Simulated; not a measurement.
# Electron bands of tetragonal SnO monolayer in an electric field

Tetragonal SnO monolayer, with a = 3.719 Å in the plane. Computed with RPBE (a plane-wave cutoff of 420 eV and 12 × 12 × 1 k-points). The field stands at right angles to the layer. Each panel has its zero at its own valence-band top.

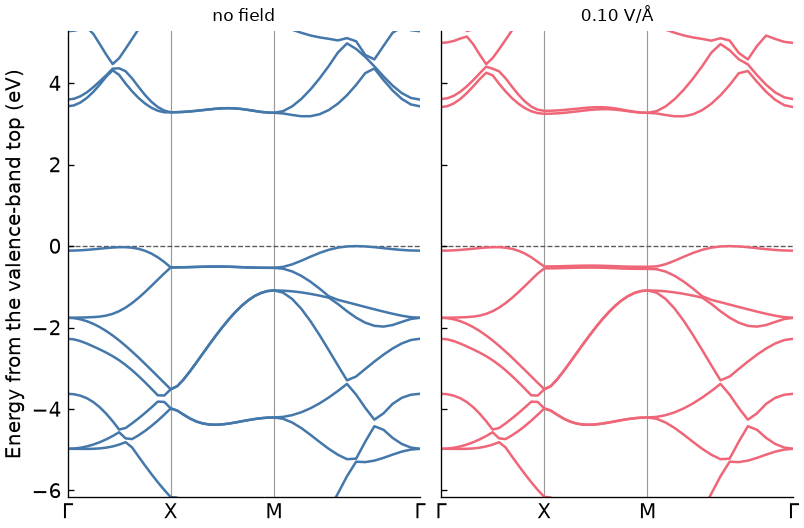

| field | gap on the path (eV) | smallest vertical gap (eV) | valence top | conduction bottom |
| --- | --- | --- | --- | --- |
| no field | 3.19 | 3.40 | between Γ and M (about 44 % of the way from Γ) | between M and Γ (about 19 % of the way from M) |
| 0.10 V/Å | 3.19 | 3.40 | between Γ and M (about 44 % of the way from Γ) | between M and Γ (about 19 % of the way from M) |

The gap on this path changes by less than 0.01 eV. RPBE as a rule gives too small a gap, so the measured one is probably larger. Spin–orbit coupling is left out.

What the underlying runs cost (RPBE-D3(BJ), SnO, 4 atoms, k-mesh 12×12×1, cutoff 420 eV), all on 2 threads of Arm Neoverse N1, shared host:

| run | wall time |
| --- | --- |
| SCF, bands and DOS | 62 s |
| SCF and bands (altered settings) | 45 s |
